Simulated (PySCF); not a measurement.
C$_{3}$H$_{4}$FN$_{2}$S (SMILES FC[C]1C=NSN1) (doublet)

The calculation's input:

```
{"job": {"kind": "epr", "basis": "pcH-1"}, "charge": 0, "multiplicity": 2}
F     -1.546718    -0.589005    -1.604314
C     -1.297682    -0.639473    -0.241149
C      0.002745    -0.004437     0.078856
C      1.135385    -0.555674     0.619853
N      2.182827     0.253713     0.754359
S      1.817652     1.750976     0.223982
N      0.185828     1.360549    -0.149920
H     -1.292617    -1.694639     0.042785
H     -2.138230    -0.117559     0.233014
H      1.239468    -1.578103     0.935385
H     -0.283233     1.816324    -0.918817
```

Command:

```sh
OMP_NUM_THREADS=1 python probes_run.py task.json out
```

Geometry: GFN2-xTB.

These are results of UKS B3LYP, pcH-1 on C F H N S, non-relativistic, mean-field spin-orbit, GIAO (PySCF 2.14.0, density-fitted response routines), not measurements.

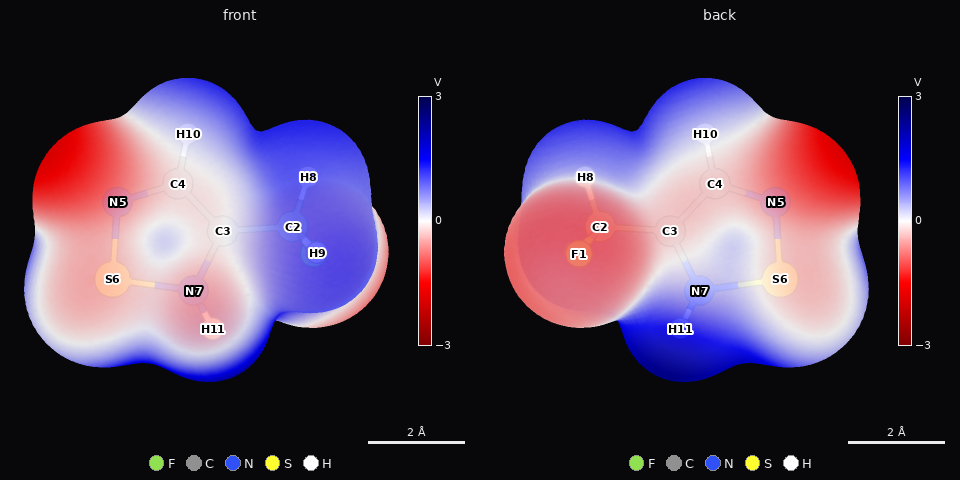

Figure 1. The molecular electrostatic potential painted on the density surface at 0.002 e/bohr³, seen from the front and from behind; the colour scale runs from red (negative) to blue (positive).

### Describe the electrostatic potential map.

The most negative region (about −1.7 V, or −39 kcal/mol for a unit charge) lies over N5, the most positive (about +2.4 V, or +55 kcal/mol for a unit charge) over H11. N5 is a likely acceptor of a hydrogen bond.

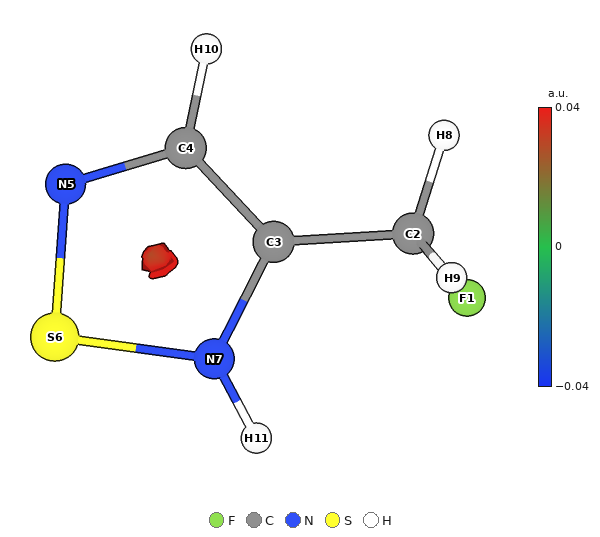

Figure 2. Non-covalent interaction (NCI) plot: the surface where the reduced density gradient is 0.5, for densities under 0.05 a.u., coloured by sign(λ₂)ρ; seen across its widest extent.

### Identify the weak interactions.

Inside the ring or cage of C3, C4, N5, S6 and N7: steric crowding (red).

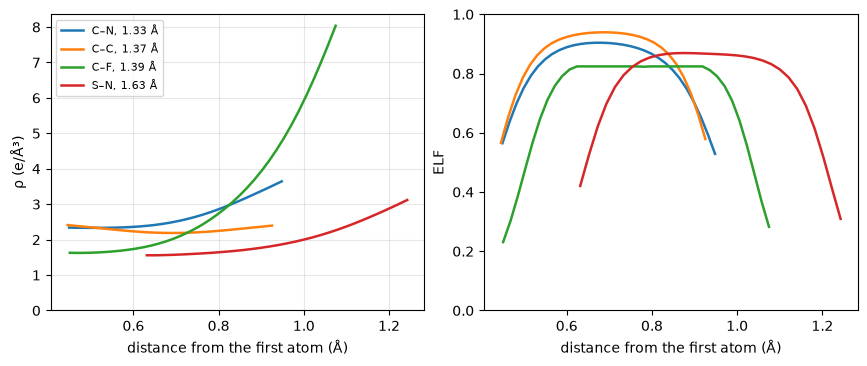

Figure 3. Electron density and ELF along straight lines between neighbouring atoms. The curves leave out the atomic cores.

### What can be read from the curves?

C–N (1.33 Å): the density is about 2.4 e/Å³ at the midpoint; the ELF peaks at about 0.90 between the atoms: localised, covalent bonding.
C–C (1.37 Å): the density is about 2.2 e/Å³ at the midpoint; the ELF peaks at about 0.95 between the atoms: a covalent bond.
C–F (1.39 Å): ρ is about 2 e/Å³ halfway, with its minimum of 1.6 e/Å³ about 0.5 Å from C; the ELF peaks at about 0.80 between the atoms, as expected for a shared but strongly polarised pair.
S–N (1.63 Å): ρ is about 1.7 e/Å³ halfway; the ELF peaks at about 0.85 between the atoms: a covalent bond.

Cost: the PySCF run behind this (11 atoms in its input) needed 57 s on one thread of Arm Neoverse V2, with a peak memory of 0.87 GiB. The host was shared with other jobs, which can slow a run.
